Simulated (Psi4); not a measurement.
Run report: CN, single-point calculation (part 1 of 2)

System: CN, multiplicity 2.
Method: CCSD(T)/aug-cc-pVTZ, UHF (Psi4 1.11).

The geometry comes from this level: PBE0-D4/def2-TZVPD.

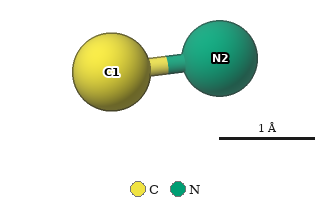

Fig. 1: The input geometry (ball-and-stick view, seen at a tilt; atoms are numbered from 1 in the order of the input). Bond lengths as drawn: C–N 1.17 Å.

Input file (cn.in):
```
memory 1600 MB

molecule {
  0 2
  C      0.499700    -0.161700     0.257300
  N     -0.499700     0.161700    -0.257300
  units angstrom
  symmetry c1
}

set globals {
  reference uhf
  puream true
  e_convergence 1e-09
  d_convergence 1e-08
  scf_type pk
  num_frozen_docc 2
  maxiter 100
}

E, wfn = energy("ccsd(t)/aug-cc-pVTZ", return_wfn=True)
```

Machine: 1 thread of Intel Xeon @ 2.50GHz (Skylake/Cascade Lake), 96 GiB of memory available, shared host.

Launched with:
```bash
psi4 -n 1 cn.in cn.out
```

Log:
```
Psi4 1.11 release

   => Loading Basis Set <=

    Name: AUG-CC-PVTZ
    Role: ORBITAL
    Keyword: BASIS

         ---------------------------------------------------------
                                   SCF
                              UHF Reference
                        1 Threads,   1525 MiB Core
         ---------------------------------------------------------

  ==> Geometry <==

    Molecular point group: c1
    Full point group: C_inf_v

    Geometry (in Angstrom), charge = 0, multiplicity = 2:

       Center              X                  Y                   Z               Mass
    ------------   -----------------  -----------------  -----------------  -----------------
         C           -0.000000000000     0.000000000000     0.629902970610    12.000000000000
         N            0.000000000000    -0.000000000000    -0.539798307495    14.003074004430

  Running in c1 symmetry.

  Rotational constants: A = ************  B =      1.90663  C =      1.90663 [cm^-1]
  Rotational constants: A = ************  B =  57159.35670  C =  57159.35670 [MHz]
  Nuclear repulsion =   19.000956281889884

  Charge       = 0
  Multiplicity = 2
  Electrons    = 13
  Nalpha       = 7
  Nbeta        = 6

  ==> Algorithm <==

  SCF Algorithm Type is PK.
  DIIS enabled.
  MOM disabled.
  Fractional occupation disabled.
  Guess Type is SAD.
  Energy threshold   = 1.00e-09
  Density threshold  = 1.00e-08
  Integral threshold = 1.00e-12

  ==> Primary Basis <==

  Basis Set: AUG-CC-PVTZ
    Blend: AUG-CC-PVTZ
    Number of shells: 28
    Number of basis functions: 92
    Number of Cartesian functions: 110
    Spherical Harmonics?: true
    Max angular momentum: 3

  ==> Integral Setup <==

  Using in-core PK algorithm.
   Calculation information:
      Number of atoms:                   2
      Number of AO shells:              28
      Number of primitives:             60
      Number of atomic orbitals:       110
      Number of basis functions:        92

      Integral cutoff                 1.00e-12
      Number of threads:                 1

  Performing in-core PK
  Using 18305562 doubles for integral storage.
  We computed 82621 shell quartets total.
  Whereas there are 82621 unique shell quartets.

  ==> DiskJK: Disk-Based J/K Matrices <==

    J tasked:                  Yes
    K tasked:                  Yes
    wK tasked:                  No
    Memory [MiB]:             1144
    Schwarz Cutoff:          1E-12

  Minimum eigenvalue in the overlap matrix is 2.5318467388E-04.
  Reciprocal condition number of the overlap matrix is 4.9818818677E-05.
    Using symmetric orthogonalization.

  ==> Pre-Iterations <==

  SCF Guess: Superposition of Atomic Densities via on-the-fly atomic UHF (no occupation information).

   -------------------------
    Irrep   Nso     Nmo
   -------------------------
     A         92      92
   -------------------------
    Total      92      92
   -------------------------

  ==> Iterations <==

                        Total Energy        Delta E     RMS |[F,P]|

   @UHF iter SAD:   -91.21278724044390   -9.12128e+01   0.00000e+00
   @UHF iter   1:   -92.14021746260858   -9.27430e-01   4.43629e-03 ADIIS/DIIS
   @UHF iter   2:   -92.13740400566945    2.81346e-03   4.73049e-03 ADIIS/DIIS
   @UHF iter   3:   -92.21955285268639   -8.21488e-02   4.80353e-04 ADIIS/DIIS
   @UHF iter   4:   -92.22274725639106   -3.19440e-03   2.61050e-04 ADIIS/DIIS
   @UHF iter   5:   -92.22444066578669   -1.69341e-03   2.39603e-04 ADIIS/DIIS
   @UHF iter   6:   -92.22625510147542   -1.81444e-03   2.29912e-04 ADIIS/DIIS
   @UHF iter   7:   -92.22975121724095   -3.49612e-03   2.06418e-04 ADIIS/DIIS
   @UHF iter   8:   -92.23315503786847   -3.40382e-03   1.59180e-04 ADIIS/DIIS
   @UHF iter   9:   -92.23543286658951   -2.27783e-03   1.05524e-04 ADIIS/DIIS
   @UHF iter  10:   -92.23564164049876   -2.08774e-04   4.78080e-05 DIIS
   @UHF iter  11:   -92.23579938536717   -1.57745e-04   6.26143e-06 DIIS
   @UHF iter  12:   -92.23579950427713   -1.18910e-07   6.40893e-06 DIIS
   @UHF iter  13:   -92.23580108256630   -1.57829e-06   1.55903e-06 DIIS
   @UHF iter  14:   -92.23580119792371   -1.15357e-07   8.18079e-08 DIIS
   @UHF iter  15:   -92.23580119827089   -3.47185e-10   1.66158e-08 DIIS
   @UHF iter  16:   -92.23580119827901   -8.11440e-12   8.77173e-09 DIIS
  Energy and wave function converged.

  ==> Post-Iterations <==

   @Spin Contamination Metric:   3.987938946E-01
   @S^2 Expected:                7.500000000E-01
   @S^2 Observed:                1.148793895E+00
   @S   Expected:                5.000000000E-01
   @S   Observed:                5.000000000E-01

    Orbital Energies [Eh]
    ---------------------

    Alpha Occupied:

       1A    -15.605849     2A    -11.357931     3A     -1.245188
       4A     -0.742167     5A     -0.567980     6A     -0.520598
       7A     -0.520598

    Alpha Virtual:

       8A      0.067796     9A      0.073243    10A      0.079500
      11A      0.079500    12A      0.130567    13A      0.130567
      14A      0.155139    15A      0.203716    16A      0.203716
      17A      0.256102    18A      0.288917    19A      0.288917
      20A      0.354717    21A      0.404898    22A      0.404898
      23A      0.461828    24A      0.461828    25A      0.467374
      26A      0.538434    27A      0.559427    28A      0.559427
      29A      0.658242    30A      0.658242    31A      0.703336
      32A      0.930799    33A      0.986956    34A      0.986956
      35A      1.032189    36A      1.032189    37A      1.065380
      38A      1.065380    39A      1.102088    40A      1.102088
      41A      1.122811    42A      1.207599    43A      1.207599
      44A      1.236136    45A      1.347686    46A      1.435150
      47A      1.435150    48A      1.643076    49A      1.643076
      50A      1.682051    51A      1.682051    52A      1.869905
      53A      1.869905    54A      1.870277    55A      2.096411
      56A      2.096411    57A      2.110595    58A      2.110595
      59A      2.221827    60A      2.498161    61A      2.780154
      62A      2.780154    63A      3.263938    64A      3.338660
      65A      3.338660    66A      3.402311    67A      3.402311
      68A      3.413475    69A      3.413475    70A      3.545936
      71A      3.545936    72A      3.638277    73A      3.657190
      74A      3.657190    75A      3.677078    76A      4.449523
      77A      4.449523    78A      4.569285    79A      4.968403
      80A      4.968403    81A      5.190115    82A      5.190115
      83A      5.363631    84A      5.363631    85A      5.551853
      86A      5.551853    87A      5.972038    88A      5.988459
      89A      5.988459    90A      6.099420    91A     11.081431
      92A     15.590957

    Beta Occupied:

       1A    -15.630795     2A    -11.302853     3A     -1.256173
       4A     -0.621205     5A     -0.538513     6A     -0.538513

    Beta Virtual:

       7A     -0.038462     8A      0.073277     9A      0.075300
      10A      0.075300    11A      0.100672    12A      0.156732
      13A      0.156732    14A      0.163318    15A      0.217003
      16A      0.217003    17A      0.261342    18A      0.298422
      19A      0.298422    20A      0.368173    21A      0.399257
      22A      0.399257    23A      0.493089    24A      0.493089
      25A      0.510038    26A      0.547983    27A      0.550320
      28A      0.550320    29A      0.684056    30A      0.684056
      31A      0.767905    32A      0.986532    33A      1.007602
      34A      1.007602    35A      1.048183    36A      1.048183
      37A      1.079977    38A      1.079977    39A      1.125815
      40A      1.143434    41A      1.143434    42A      1.212834
      43A      1.212834    44A      1.250362    45A      1.363215
      46A      1.440909    47A      1.440909    48A      1.632522
      49A      1.632522    50A      1.647953    51A      1.647953
      52A      1.876700    53A      1.876700    54A      1.883709
      55A      2.095942    56A      2.095942    57A      2.118711
      58A      2.118711    59A      2.259190    60A      2.548764
      61A      2.805516    62A      2.805516    63A      3.334877
      64A      3.415490    65A      3.415490    66A      3.451279
      67A      3.451279    68A      3.499503    69A      3.499503
      70A      3.595748    71A      3.595748    72A      3.644349
      73A      3.644349    74A      3.645202    75A      3.720609
      76A      4.446296    77A      4.446296    78A      4.571998
      79A      4.926690    80A      4.926690    81A      5.135512
      82A      5.135512    83A      5.331023    84A      5.331023
      85A      5.526162    86A      5.526162    87A      5.974209
      88A      5.991352    89A      5.991352    90A      6.107437
      91A     11.101900    92A     15.591551

    Final Occupation by Irrep:
              A
    DOCC [     6 ]
    SOCC [     1 ]
    NA   [     7 ]
    NB   [     6 ]

  @UHF Final Energy:   -92.23580119827901

   => Energetics <=

    Nuclear Repulsion Energy =             19.0009562818898843
    One-Electron Energy =                -162.0251528275844919
    Two-Electron Energy =                  50.7883953474156016
    Total Energy =                        -92.2358011982790202

  UHF NO Occupations:
  HONO-2 :    5  A 1.8960250
  HONO-1 :    6  A 1.8960250
  HONO-0 :    7  A 1.0000000
  LUNO+0 :    8  A 0.1039750
  LUNO+1 :    9  A 0.1039750
  LUNO+2 :   10  A 0.0017039
  LUNO+3 :   11  A 0.0005543

Computation Completed

Properties will be evaluated at   0.000000,   0.000000,   0.000000 [a0]

Properties computed using the SCF density matrix

 Multipole Moments:

 ------------------------------------------------------------------------------------
     Multipole            Electronic (a.u.)      Nuclear  (a.u.)        Total (a.u.)
 ------------------------------------------------------------------------------------

 L = 1.  Multiply by 2.5417464519 to convert [e a0] to [Debye]
 Dipole X            :          0.0000000           -0.0000000            0.0000000
 Dipole Y            :         -0.0000000            0.0000000           -0.0000000
 Dipole Z            :          0.8582297            0.0015679            0.8597976
 Magnitude           :                                                    0.8597976

 ------------------------------------------------------------------------------------

	total time  =          4 seconds =       0.07 minutes
 MINTS: Wrapper to libmints.

   Calculation information:
      Number of threads:                 1
      Number of atoms:                   2
      Number of AO shells:              28
      Number of SO shells:              28
      Number of primitives:             60
      Number of atomic orbitals:       110
      Number of basis functions:        92

      Number of irreps:                  1
      Integral cutoff                 1.00e-12
      Number of functions per irrep: [  92 ]

 OEINTS: Overlap, kinetic, potential, dipole, and quadrupole integrals
         stored in file 35.

      Computing two-electron integrals...done
      Computed 1796907 non-zero two-electron integrals.
        Stored in file 33.

	Wfn Parameters:
	--------------------
	Wavefunction         = CCSD_T
	Number of irreps     = 1
	Number of MOs        = 92
	Number of active MOs = 90
	AO-Basis             = NONE
	Semicanonical        = false
	Reference            = UHF
	Print Level          = 1
```

Cost: the Psi4 run behind this (2 atoms in its input) took 60 s (wall time) on one thread of Intel Xeon Platinum 8259CL (Skylake/Cascade Lake). The machine was shared with other jobs.
